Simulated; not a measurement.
## Electronic structure of CH5FNSi (charge +1) in real space

Input file:

```
crystal:
  periodic: [false, false, false]
  atoms:
    - {symbol: C, position_ang: [-0.157412, -0.016876, 1.129298]}
    - {symbol: F, position_ang: [-2.525535, 1.236179, -0.071464]}
    - {symbol: N, position_ang: [-1.648016, 2.505589, 2.149493]}
    - {symbol: Si, position_ang: [-1.447778, 1.262674, 1.087362]}
    - {symbol: H, position_ang: [0.420879, 0.019131, 0.189646]}
    - {symbol: H, position_ang: [0.516986, 0.129186, 1.986852]}
    - {symbol: H, position_ang: [-0.633345, -1.010829, 1.194060]}
    - {symbol: H, position_ang: [-1.041698, 2.670056, 2.953915]}
    - {symbol: H, position_ang: [-2.397917, 3.195499, 2.069003]}
basis:
  gaussian:
    orbitals: def2-TZVPD
total_charge: 1
hamiltonian:
  xc: pbe0
output: {forces: true, orbitals: {seedname: orbitals}}
```

Run with:

```sh
dft run input.yaml --threads 2 --pin off --max-ram 4350MiB --events-out events.jsonl --progress --plain --runs-dir runs
```

Geometry: B3LYP-D3(BJ)/def2-SVP.

All numbers below come from an electronic-structure code, isolated molecule in a Gaussian basis; Kohn-Sham density functional theory, functional PBE0.

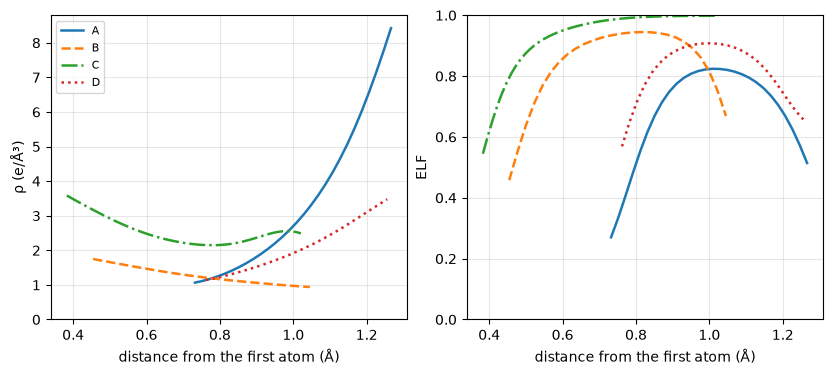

Figure 1. Total electron density and ELF along straight lines between neighbouring atoms. The curves leave out the atomic cores.

### Which curve belongs to which contact (C–Si, N–H, Si–F and Si–N)? The first atom named is at distance zero.

Curve A: Si–F (1.58 Å): ρ at the midpoint is about 1.2 e/Å³; the ELF peaks at about 0.80 in the valence shell of F, 0.6 Å from its nucleus, and is about 0.50 at the midpoint. Curve B: C–Si (1.82 Å): the density is about 1.1 e/Å³ at the midpoint; the ELF peaks at about 0.95 between the atoms: a shared electron pair. Curve C: N–H (1.02 Å): the density is about 2.9 e/Å³ at the midpoint; the ELF climbs to about 1 towards the hydrogen, as it does in any bond to H; an ordinary covalent bond to hydrogen. Curve D: Si–N (1.65 Å): ρ is about 1.3 e/Å³ halfway; the ELF peaks at about 0.90 between the atoms, as expected for a short, strongly polar bond.

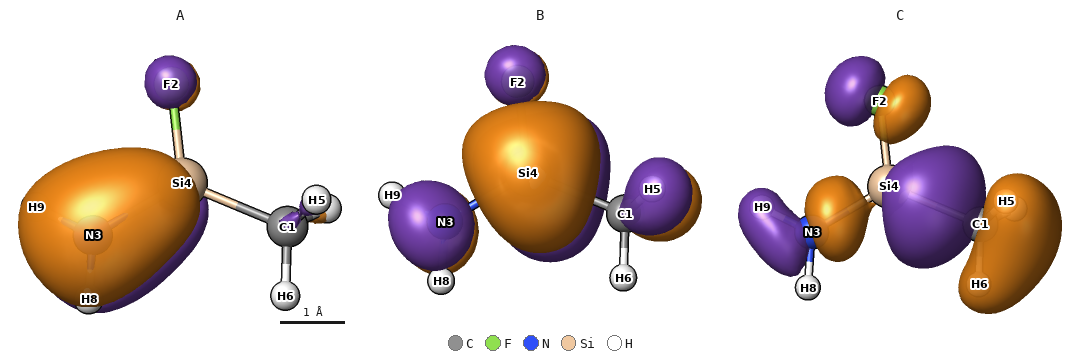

Figure 2. Three frontier orbitals at ±0.1 Å⁻³ᐟ² (orange and purple are the two phases), in no order.

### Order the three orbitals by energy and name them.

C is the HOMO−1 (−16.50 eV). By Hirshfeld shares it lies mainly on C1 (about 40 %), Si4 (about 25 %), F2 (about 10 %) and N3 (about 10 %). A is the HOMO (−14.87 eV). It lies mainly on N3 (about 70 %) and Si4 (about 20 %). B is the LUMO (−6.73 eV). Its weight (Hirshfeld) is mainly on Si4 (about 60 %), N3 (about 15 %), C1 (about 10 %) and F2 (about 5 %).

### What is the HOMO–LUMO gap?

8.14 eV between the orbital energies.

Cost: the run behind this (9 atoms in its input) took 7.8 s on 2 threads of AMD EPYC 7R43 (Zen 3). The host was shared with other jobs. The program was a development build.
